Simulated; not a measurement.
**Geometry relaxation, with input and output: Co (part 1 of 2)**

- system: Co (P6₃/mmc, 2 atoms in the cell)
- method: DFT, PBEsol, PAW with the program's default frozen-core files, scalar-relativistic, spin-polarised

The structure was built on a prototype by a generator; it need not be a known phase. It belongs to a series of runs on one base structure; here: cell relaxed at zero pressure. Figures and captions count atoms from 1; the log counts them from 0 in places.

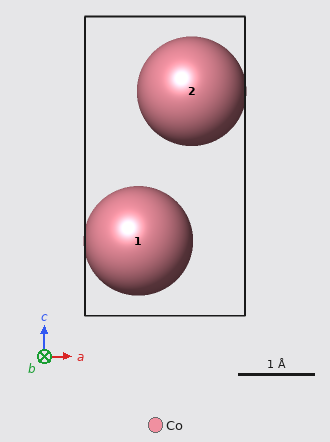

*The input geometry (spheres-only view of the cell of the calculation, along the b axis; atoms are numbered from 1 in the order of the input). An atom can appear more than once, as a periodic image.*

## Results in brief

| quantity | value |
| --- | --- |
| outcome | converged |
| space group (tolerance 0.01 Å) | P6₃/mmc (194) |
| electrons treated | 34 |
| free energy | −10186.0137 eV |
| Fermi energy | 19.528 eV |
| net moment of the cell | 3.13 μB |
| integrated absolute moment | 3.41 μB |
| pressure | 0.00 GPa |
| final volume | 20.75 Å³ |
| largest force (length of the vector) at the end | under 0.001 eV/Å |
| final cell | a = 2.456 Å, b = 2.456 Å, c = 3.972 Å, α = 90.00°, β = 90.00°, γ = 120.00° |
| hardware | 2 threads of Intel Xeon @ 2.90GHz (Ice Lake), 32 GiB of memory available, shared host |
| wall time | 40 s (CPU time 77 s) |
| peak memory | 0.63 GiB |

## Input file
```yaml
crystal:
  lattice:
    - [2.4522888009, 0.0, 0.0]
    - [-1.2261444005, 2.123744399, 0.0]
    - [0.0, 0.0, 3.9727078575]
  atoms:
    - { symbol: Co, position: [0.3333333333, 0.6666666667, 0.25], spin: 1.7 }
    - { symbol: Co, position: [0.6666666667, 0.3333333333, 0.75], spin: 1.7 }
magnetization:
  spin_polarized: true
kpoints:
  mp_grid: { grid: [24, 24, 13] }
scf:
  occupations: { method: fermi_dirac, width: 0.1 }
hamiltonian:
  xc: pbesol
  pseudopotentials: { kind: paw }
output:
  forces: true
  stress: true
  write_density: true
  write_potential: true
  elf: true
  volumetric_format: npy
relax:
  f_tol: 0.005
  max_steps: 40
  cell: {}
```

Run as:
```bash
dft run input.yaml --threads 2 --pin off --max-ram 7168MiB --backend cpu --events-out ev --progress --plain --runs-dir out
```

## Output
```
Engine: dft, x86_64-unknown-linux-gnu
Pseudopotentials: kind: paw
Pseudopotential: Co, paw, valence charge 17, recommended cutoff 420 eV (normal), Co.paw
Functional definition: PBEsol
  exchange = pbesol_x
  correlation = pbesol_c
Crystal: 2 atoms, lattice volume = 20.690 Å³
Basis set: ecut = 420 eV, 391 PW (Γ), exchange–correlation on 36×36×54 points (8 copies of the dense FFT grid, shifted against one another)
Bands: 23, of which v1, the nominal top of the filled ones, is band 17 counted from 1 (16 counted from 0)
Symmetry: 24 space group operations
Space group: P63/mmc (ITA 194), of the structure as read, at distance tolerance 2.7e-5 Å
Magnetic group: BNS 194.263 (UNI 1493), of the structure as read, at distance tolerance 2.7e-5 Å
k-points: 427 of 7488
Non-local potential: Co, projectors of the file, l = 0: 3, l = 1: 2, l = 2: 3, l = 3: 1
PAW form: soft (Blöchl's): semilocal exchange-correlation on the pseudo side does not see the compensation charge
PAW frozen core: Co, regenerated for the run's functional, and the local potential with it (the file was generated under x = pbe(κ = 0.804, μ = 0.2195149727645171), c = pbe(β = 0.06672455060314922))
PAW one-centre angular grid: Co, 590 points (default); XC on 64 Gauss nodes
Initial density: superposition of atomic densities (chi_scale 0.1, normalization cell)
Starting moments: Σ|m| = 3.4 μB on 2 of 2 sites
Initial wavefunctions: pseudopotential atomic-orbital guess
Functional: x = pbesol(κ = 0.804, μ = 0.12345679012345678), c = pbesol(β = 0.046)
SCF iter   1: F=—  HF=-10185.675882 eV  |F-HF|=—  |Δ(HF+E_count)|=         —  Δρ=1.13e-1 (↑5.84e-2 ↓1.13e-1)  dr2=3.43e0  dr2_m=1.49e-1  M=3.173 μB ∫|m|=3.288 μB  β_m=0.30  ethr=3.10e-3  ⟨swp⟩=4.6  Hψ=71566  notcnv=0
Mixer restart at iter 1: flushing history
preconditioner: auto → none  [metal: Δε(μ)=0.002 eV  Ē_g=9.494 eV  σ=0.100 eV  W_gap=0.01  n_scr=8 (ndim 8)  ℏωp=34.6 eV  f_vac=0.000  D(μ)=2.16/eV (n_scr^D=34)  sad-step TF]
SCF iter   2: F=—  HF=-10184.519495 eV  |F-HF|=—  |Δ(HF+E_count)|=    1.16e0  Δρ=4.77e-2 (↑1.48e-2 ↓4.77e-2)  dr2=2.47e-1  dr2_m=1.61e-1  M=3.230 μB ∫|m|=3.382 μB  β_m=0.36  ethr=3.10e-3  ⟨swp⟩=2.6  Hψ=41683  notcnv=0  defer=97
SCF iter   3: F=—  HF=-10185.151243 eV  |F-HF|=—  |Δ(HF+E_count)|=         —  Δρ=3.05e-2 (↑3.05e-2 ↓1.60e-2)  dr2=1.87e-2  dr2_m=9.80e-2  M=3.263 μB ∫|m|=3.458 μB  β_m=0.36  ethr=7.27e-4  ⟨swp⟩=2.1  Hψ=26312  notcnv=0  defer=97
Mixer restart at iter 3: flushing history
SCF iter   4: F=—  HF=-10185.554782 eV  |F-HF|=—  |Δ(HF+E_count)|=   4.04e-1  Δρ=1.82e-2 (↑1.82e-2 ↓8.57e-3)  dr2=8.98e-3  dr2_m=3.30e-2  M=3.225 μB ∫|m|=3.441 μB  β_m=0.59  ethr=5.50e-5  ⟨swp⟩=2.4  Hψ=38184  notcnv=0  defer=97
SCF iter   5: F=—  HF=-10185.971659 eV  |F-HF|=—  |Δ(HF+E_count)|=   4.17e-1  Δρ=6.85e-3 (↑6.85e-3 ↓5.92e-3)  dr2=2.13e-2  dr2_m=3.87e-4  M=3.162 μB ∫|m|=3.417 μB  β_m=0.79  ethr=2.64e-5  ⟨swp⟩=2.0  Hψ=40676  notcnv=0  defer=97
SCF iter   6: F=—  HF=-10186.012339 eV  |F-HF|=—  |Δ(HF+E_count)|=   4.07e-2  Δρ=5.59e-3 (↑5.59e-3 ↓2.94e-3)  dr2=5.61e-3  dr2_m=5.17e-4  M=3.139 μB ∫|m|=3.405 μB  β_m=0.72  ethr=2.64e-5  ⟨swp⟩=2.0  Hψ=40265  notcnv=0  defer=101
SCF iter   7: F=—  HF=-10186.012747 eV  |F-HF|=—  |Δ(HF+E_count)|=   4.09e-4  Δρ=1.61e-3 (↑1.05e-3 ↓1.61e-3)  dr2=8.25e-4  dr2_m=3.14e-5  M=3.134 μB ∫|m|=3.403 μB  β_m=0.86  ethr=1.65e-5  ⟨swp⟩=2.8  Hψ=39299  notcnv=0  defer=101
SCF iter   8: F=—  HF=-10186.013433 eV  |F-HF|=—  |Δ(HF+E_count)|=   6.85e-4  Δρ=8.75e-4 (↑6.14e-4 ↓8.75e-4)  dr2=2.68e-4  dr2_m=5.34e-6  M=3.131 μB ∫|m|=3.401 μB  β_m=0.93  ethr=2.43e-6  ⟨swp⟩=2.2  Hψ=25580  notcnv=0  defer=101
SCF iter   9: F=—  HF=-10186.013492 eV  |F-HF|=—  |Δ(HF+E_count)|=   5.94e-5  Δρ=5.62e-5 (↑3.11e-5 ↓5.62e-5)  dr2=9.64e-7  dr2_m=3.80e-8  M=3.129 μB ∫|m|=3.400 μB  β_m=0.95  ethr=7.90e-7  ⟨swp⟩=2.0  Hψ=26820  notcnv=0  defer=101
SCF iter  10: F=—  HF=-10186.013493 eV  |F-HF|=—  |Δ(HF+E_count)|=   7.02e-7  Δρ=8.44e-6 (↑8.44e-6 ↓5.33e-6)  dr2=6.22e-9  dr2_m=1.69e-9  M=3.129 μB ∫|m|=3.400 μB  β_m=0.97  ethr=2.84e-9  ⟨swp⟩=2.0  Hψ=34084  notcnv=0  defer=101
SCF iter  11: F=-10186.013493 eV  HF=-10186.013493 eV  |F-HF|=1.09e-11  |Δ(HF+E_count)|=  2.24e-10  Δρ=1.23e-6 (↑1.23e-6 ↓6.14e-7)  dr2=7.54e-11  dr2_m=6.21e-11  M=3.129 μB ∫|m|=3.400 μB  ethr=1.83e-11  ⟨swp⟩=4.5  Hψ=101234  notcnv=0
SCF 1 converged in 11 iterations: F = -10186.013493 eV  dr2 = 7.54e-11
  greatest PAW one-centre occupation: 1.001 electrons in one spin orbital (limit 2), on the Co atom at site 1 (counted from 0), in its partial waves of l = 1
relax step   1: F+E_penalty+E_count = -10186.01349303 eV  Δ(F+E_penalty+E_count) = +0.000e0 eV  max|allowed force component| = 2.082e-17 eV/Å  Δτ_max = 0.0000 Å  P = +0.752 GPa  Ω = 20.690 Å³  (11 SCF iters, dr2 threshold 1.00e-7 eV, accepted)
Crystal: 2 atoms, lattice volume = 20.722 Å³
Initial density: handed on by an earlier stage of this run
Starting moments: Σ|m| = 3.4 μB on 2 of 2 sites; this step starts from the density that it was given
Initial wavefunctions: those handed on with the density
iter 1 solved again at ethr=1.43e-7 eV; its pass at ethr=3.10e-3 eV (dr2=4.88e-5 eV) is discarded
SCF iter   1: F=—  HF=-10186.013605 eV  |F-HF|=—  |Δ(HF+E_count)|=         —  Δρ=4.56e-4 (↑4.56e-4 ↓2.34e-4)  dr2=5.83e-5  dr2_m=3.48e-6  M=3.131 μB ∫|m|=3.402 μB  β_m=0.65  ethr=1.43e-7  ⟨swp⟩=2.1  Hψ=92134  notcnv=0
preconditioner: auto → none  [metal: Δε(μ)=0.002 eV  Ē_g=9.883 eV  σ=0.100 eV  W_gap=0.01  n_scr=2 (ndim 8)  ℏωp=34.6 eV  f_vac=0.000  D(μ)=1.76/eV (n_scr^D=22)]
SCF iter   2: F=—  HF=-10186.013605 eV  |F-HF|=—  |Δ(HF+E_count)|=   2.60e-7  Δρ=5.25e-4 (↑5.25e-4 ↓4.24e-4)  dr2=8.88e-5  dr2_m=5.45e-7  M=3.130 μB ∫|m|=3.402 μB  β_m=0.25  ethr=1.43e-7  ⟨swp⟩=2.0  Hψ=34687  notcnv=0
SCF iter   3: F=—  HF=-10186.013583 eV  |F-HF|=—  |Δ(HF+E_count)|=   2.20e-5  Δρ=1.29e-4 (↑8.15e-5 ↓1.29e-4)  dr2=2.92e-6  dr2_m=2.83e-7  M=3.131 μB ∫|m|=3.402 μB  β_m=0.65  ethr=1.43e-7  ⟨swp⟩=2.2  Hψ=29126  notcnv=0
SCF iter   4: F=—  HF=-10186.013594 eV  |F-HF|=—  |Δ(HF+E_count)|=   1.09e-5  Δρ=7.53e-5 (↑2.09e-5 ↓7.53e-5)  dr2=1.15e-6  dr2_m=1.85e-7  M=3.131 μB ∫|m|=3.403 μB  β_m=0.66  ethr=8.60e-9  ⟨swp⟩=2.0  Hψ=34342  notcnv=0
SCF iter   5: F=—  HF=-10186.013598 eV  |F-HF|=—  |Δ(HF+E_count)|=   3.63e-6  Δρ=2.69e-5 (↑2.69e-5 ↓1.25e-5)  dr2=2.21e-7  dr2_m=1.19e-8  M=3.132 μB ∫|m|=3.403 μB  β_m=0.73  ethr=3.38e-9  ⟨swp⟩=2.0  Hψ=34499  notcnv=0
SCF iter   6: F=-10186.013597 eV  HF=-10186.013598 eV  |F-HF|=1.19e-7  |Δ(HF+E_count)|=   2.25e-8  Δρ=1.86e-5 (↑1.61e-5 ↓1.86e-5)  dr2=1.57e-7  dr2_m=6.72e-10  M=3.132 μB ∫|m|=3.403 μB  ethr=5.88e-10  ⟨swp⟩=5.8  Hψ=106434  notcnv=0
SCF 2 converged in 6 iterations: F = -10186.013597 eV  dr2 = 1.57e-7
relax step   2: F+E_penalty+E_count = -10186.01359739 eV  Δ(F+E_penalty+E_count) = -1.044e-4 eV  max|allowed force component| = 8.095e-17 eV/Å  Δτ_max = 0.0000 Å  P = +0.364 GPa  Ω = 20.722 Å³  energy of the carried Pulay correction = -4.215e-5 eV  (6 SCF iters, dr2 threshold 2.00e-7 eV, accepted)
Crystal: 2 atoms, lattice volume = 20.753 Å³
iter 1 solved again at ethr=1.37e-7 eV; its pass at ethr=3.10e-3 eV (dr2=4.66e-5 eV) is discarded
SCF iter   1: F=—  HF=-10186.013616 eV  |F-HF|=—  |Δ(HF+E_count)|=         —  Δρ=4.37e-4 (↑4.37e-4 ↓2.36e-4)  dr2=5.56e-5  dr2_m=3.03e-6  M=3.133 μB ∫|m|=3.406 μB  β_m=0.65  ethr=1.37e-7  ⟨swp⟩=2.0  Hψ=92050  notcnv=0
preconditioner: auto → none  [metal: Δε(μ)=0.001 eV  Ē_g=9.871 eV  σ=0.100 eV  W_gap=0.00  n_scr=2 (ndim 8)  ℏωp=34.6 eV  f_vac=0.000  D(μ)=1.76/eV (n_scr^D=22)]
SCF iter   2: F=—  HF=-10186.013616 eV  |F-HF|=—  |Δ(HF+E_count)|=   3.61e-7  Δρ=5.09e-4 (↑5.09e-4 ↓4.05e-4)  dr2=8.23e-5  dr2_m=5.98e-7  M=3.132 μB ∫|m|=3.405 μB  β_m=0.26  ethr=1.37e-7  ⟨swp⟩=2.0  Hψ=34694  notcnv=0
SCF iter   3: F=—  HF=-10186.013595 eV  |F-HF|=—  |Δ(HF+E_count)|=   2.07e-5  Δρ=1.17e-4 (↑7.65e-5 ↓1.17e-4)  dr2=2.41e-6  dr2_m=2.52e-7  M=3.133 μB ∫|m|=3.405 μB  β_m=0.64  ethr=1.37e-7  ⟨swp⟩=2.2  Hψ=29211  notcnv=0
SCF iter   4: F=—  HF=-10186.013604 eV  |F-HF|=—  |Δ(HF+E_count)|=   8.88e-6  Δρ=6.83e-5 (↑1.83e-5 ↓6.83e-5)  dr2=9.24e-7  dr2_m=1.58e-7  M=3.133 μB ∫|m|=3.406 μB  β_m=0.82  ethr=7.10e-9  ⟨swp⟩=2.0  Hψ=34345  notcnv=0
SCF iter   5: F=—  HF=-10186.013607 eV  |F-HF|=—  |Δ(HF+E_count)|=   2.89e-6  Δρ=2.07e-5 (↑2.07e-5 ↓1.63e-5)  dr2=2.03e-7  dr2_m=2.59e-9  M=3.134 μB ∫|m|=3.406 μB  β_m=0.78  ethr=2.72e-9  ⟨swp⟩=2.0  Hψ=34910  notcnv=0
SCF iter   6: F=—  HF=-10186.013607 eV  |F-HF|=—  |Δ(HF+E_count)|=   1.48e-7  Δρ=8.94e-6 (↑8.94e-6 ↓7.59e-6)  dr2=3.68e-8  dr2_m=2.09e-10  M=3.134 μB ∫|m|=3.406 μB  β_m=0.89  ethr=5.96e-10  ⟨swp⟩=2.0  Hψ=26572  notcnv=0
SCF iter   7: F=-10186.013607 eV  HF=-10186.013607 eV  |F-HF|=4.93e-9  |Δ(HF+E_count)|=   2.52e-8  Δρ=3.83e-6 (↑3.31e-6 ↓3.83e-6)  dr2=6.20e-9  dr2_m=2.77e-11  M=3.134 μB ∫|m|=3.406 μB  ethr=1.08e-10  ⟨swp⟩=5.1  Hψ=106546  notcnv=0
SCF 3 converged in 7 iterations: F = -10186.013607 eV  dr2 = 6.20e-9
relax step   3: F+E_penalty+E_count = -10186.01360694 eV  Δ(F+E_penalty+E_count) = -9.555e-6 eV  max|allowed force component| = 6.476e-17 eV/Å  Δτ_max = 0.0000 Å  P = -0.007 GPa  Ω = 20.753 Å³  energy of the carried Pulay correction = -8.210e-5 eV  (7 SCF iters, dr2 threshold 2.00e-7 eV, accepted)
Initial wavefunctions: pseudopotential atomic-orbital guess (no wavefunctions were taken with the density)
iter 1 solved again at ethr=4.47e-9 eV; its pass at ethr=3.10e-3 eV (dr2=1.52e-6 eV) is discarded
SCF iter   1: F=—  HF=-10186.013690 eV  |F-HF|=—  |Δ(HF+E_count)|=         —  Δρ=1.90e-5 (↑1.36e-5 ↓1.90e-5)  dr2=6.89e-8  dr2_m=2.73e-9  M=3.134 μB ∫|m|=3.406 μB  β_m=0.65  ethr=4.47e-9  ⟨swp⟩=3.9  Hψ=137948  notcnv=0
preconditioner: auto → none  [metal: Δε(μ)=0.002 eV  Ē_g=9.868 eV  σ=0.100 eV  W_gap=0.01  n_scr=2 (ndim 8)  ℏωp=34.6 eV  f_vac=0.000  D(μ)=1.76/eV (n_scr^D=22)]
SCF iter   2: F=—  HF=-10186.013690 eV  |F-HF|=—  |Δ(HF+E_count)|=   2.25e-8  Δρ=6.23e-6 (↑6.23e-6 ↓2.82e-6)  dr2=9.00e-9  dr2_m=1.06e-9  M=3.134 μB ∫|m|=3.406 μB  β_m=0.52  ethr=2.03e-10  ⟨swp⟩=2.3  Hψ=31846  notcnv=0
SCF iter   3: F=—  HF=-10186.013690 eV  |F-HF|=—  |Δ(HF+E_count)|=   1.67e-8  Δρ=6.52e-6 (↑6.52e-6 ↓4.20e-6)  dr2=8.69e-9  dr2_m=3.77e-10  M=3.134 μB ∫|m|=3.406 μB  β_m=0.47  ethr=2.65e-11  ⟨swp⟩=2.0  Hψ=34904  notcnv=0
SCF iter   4: F=—  HF=-10186.013690 eV  |F-HF|=—  |Δ(HF+E_count)|=   1.26e-9  Δρ=1.72e-6 (↑6.05e-7 ↓1.72e-6)  dr2=6.23e-10  dr2_m=1.41e-10  M=3.134 μB ∫|m|=3.406 μB  β_m=0.73  ethr=2.55e-11  ⟨swp⟩=2.2  Hψ=28577  notcnv=0
SCF iter   5: F=—  HF=-10186.013690 eV  |F-HF|=—  |Δ(HF+E_count)|=   8.62e-9  Δρ=7.62e-7 (↑7.62e-7 ↓5.19e-7)  dr2=5.59e-12  dr2_m=7.67e-11  M=3.134 μB ∫|m|=3.406 μB  β_m=0.87  ethr=1.83e-12  ⟨swp⟩=2.0  Hψ=34924  notcnv=0
SCF iter   6: F=—  HF=-10186.013690 eV  |F-HF|=—  |Δ(HF+E_count)|=  2.20e-10  Δρ=3.03e-7 (↑3.03e-7 ↓1.50e-7)  dr2=1.82e-11  dr2_m=1.24e-12  M=3.134 μB ∫|m|=3.406 μB  β_m=0.85  ethr=1.00e-12  ⟨swp⟩=1.6  Hψ=23512  notcnv=0
SCF iter   7: F=-10186.013690 eV  HF=-10186.013690 eV  |F-HF|=1.82e-12  |Δ(HF+E_count)|=  1.82e-12  Δρ=4.26e-8 (↑4.26e-8 ↓3.62e-8)  dr2=5.71e-13  dr2_m=3.99e-15  M=3.134 μB ∫|m|=3.406 μB  ethr=1.00e-12  ⟨swp⟩=3.9  Hψ=76201  notcnv=0
SCF 4 converged in 7 iterations: F = -10186.013690 eV  dr2 = 5.71e-13
relax step   4: F+E_penalty+E_count = -10186.01368981 eV  Δ(F+E_penalty+E_count) = -8.287e-5 eV  max|allowed force component| = 6.476e-17 eV/Å  Δτ_max = 0.0000 Å  P = +0.002 GPa  Ω = 20.753 Å³  stress off target by 1.43e-2 GPa  SCF on the basis re-selected at this cell (its energy is not comparable with the rows above)  (7 SCF iters)
```

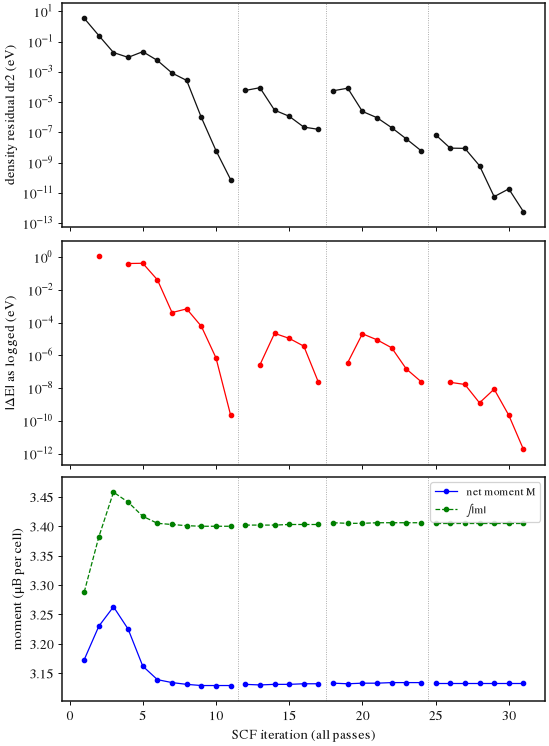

*Convergence of the self-consistent field: density residual dr2, size of the energy change and magnetic moment against the SCF iteration. The dotted lines part the SCF passes of the relaxation: geometry steps, rejected trials and re-solves on a re-selected basis.*

The passes take 11, 6, 7 and 7 iterations. The net moment goes from 3.2 to 3.1 μB per cell.
